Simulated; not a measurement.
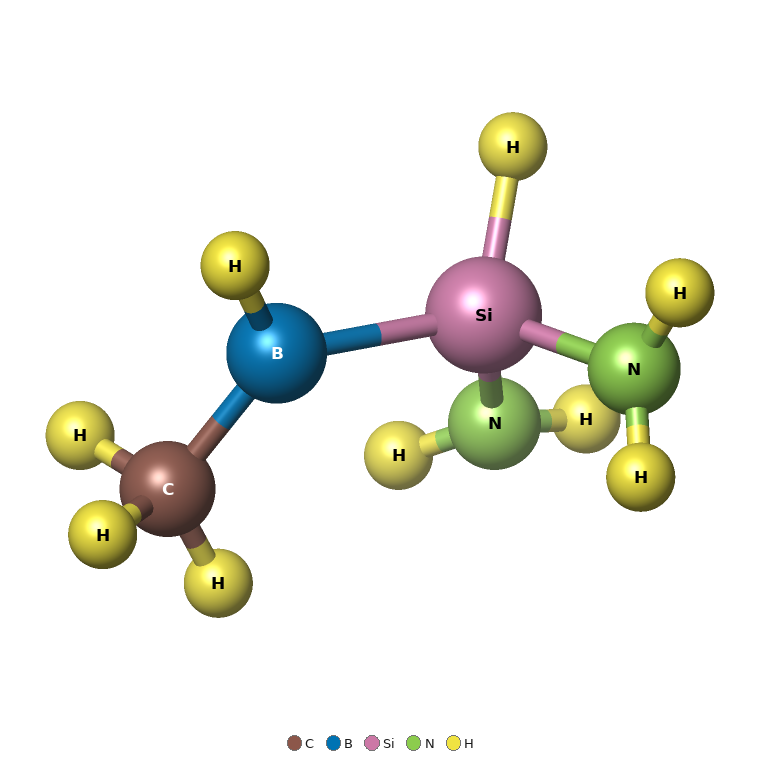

The picture shows the input geometry.

The calculation was set up as follows.

```yaml
crystal:
  periodic: [false, false, false]
  atoms:
    - {symbol: C, position_ang: [-1.658516, 0.966380, 0.961776]}
    - {symbol: B, position_ang: [-0.524654, 1.154627, -0.086818]}
    - {symbol: Si, position_ang: [0.673023, -0.319537, -0.776426]}
    - {symbol: N, position_ang: [-0.042424, -1.826829, -0.362564]}
    - {symbol: N, position_ang: [2.248235, -0.273610, -0.063306]}
    - {symbol: H, position_ang: [-1.789915, 1.810326, 1.644415]}
    - {symbol: H, position_ang: [-1.643309, 0.031028, 1.524684]}
    - {symbol: H, position_ang: [-2.577315, 0.952603, 0.348109]}
    - {symbol: H, position_ang: [-0.337779, 2.268181, -0.504517]}
    - {symbol: H, position_ang: [0.974730, -0.145805, -2.233598]}
    - {symbol: H, position_ang: [0.361584, -2.705385, -0.643775]}
    - {symbol: H, position_ang: [-1.034963, -1.901206, -0.217025]}
    - {symbol: H, position_ang: [2.980386, 0.262454, -0.499837]}
    - {symbol: H, position_ang: [2.358017, -0.302427, 0.937782]}
basis:
  gaussian: {orbitals: "6-31G*"}
hamiltonian: {xc: {name: PBE}}
md: {timestep: 1 fs, n_steps: 30, ensemble: nvt_langevin, temperature: 1000, initial_velocities: maxwell_boltzmann, friction: 0.01, seed: 772}
```

It was started with:

```sh
dft run in.yaml --threads 4 --pin off --events-out ev --progress --plain --max-ram 10444MiB
```

What the program printed (its end):

```
mean field -12705.80895612 eV, -466.9298668309 hartree, gradient 3.1e-5 eV, S^2 0.000000; 1 other end points of the search recorded, 0 dependent functions left out
the calculation of the forces begins
reference -12705.80898941 eV, -466.9298680541 hartree; 24, 24 occupied and 73, 73 virtual orbitals, 1278 factors
md step    30: t =    30.00 fs  T =   778.9 K  F+E_penalty+E_count = -12705.80895612 eV  E_kin = 1.409474 eV  (31 SCF iters)
Total energy: -12705.80898941 eV, -466.9298680541 hartree
Atom 0 at    -1.909787     0.807843     1.066688 Å, force    -0.450986     4.545057    -1.123464 eV/Å
Atom 1 at    -0.869738     0.940935    -0.177155 Å, force     1.128973     1.302762     0.181872 eV/Å
Atom 2 at     0.795815    -0.279686    -0.773412 Å, force    -1.493020    -0.446384    -0.374289 eV/Å
Atom 3 at     0.314434    -2.001601    -0.408505 Å, force     1.654991     1.351526    -0.369696 eV/Å
Atom 4 at     2.243869    -0.100591     0.104925 Å, force     0.404082     0.090916     0.768627 eV/Å
Atom 5 at    -1.673383     1.600797     1.918527 Å, force     0.263621    -1.618723    -1.298316 eV/Å
Atom 6 at    -1.862809    -0.170848     1.348517 Å, force    -0.179096    -2.967142     1.765061 eV/Å
Atom 7 at    -3.009009     1.135280     0.919985 Å, force     1.233902    -0.607251    -0.435900 eV/Å
Atom 8 at    -0.616314     2.044602    -0.763791 Å, force    -0.788218    -0.746668     0.530790 eV/Å
Atom 9 at     1.288773     0.058505    -2.164581 Å, force    -0.498146     0.026353    -0.243530 eV/Å
Atom 10 at     0.720650    -2.668792    -1.066447 Å, force     0.104429    -0.292143    -0.016365 eV/Å
Atom 11 at    -0.669453    -2.019916    -0.523777 Å, force    -1.721657    -0.413767    -0.052701 eV/Å
Atom 12 at     3.180916     0.211514    -0.154364 Å, force    -0.356384    -0.107338    -0.059619 eV/Å
Atom 13 at     2.201814    -0.879683     0.751017 Å, force     0.697509    -0.117198     0.727530 eV/Å
Dipole moment:    -0.053543    -0.189770    -0.022749 e Å
```

The run converged.

Timing: the run behind this (14 atoms in its input) took 96 s of wall time on 4 threads (processor not recorded). The program was a development build.
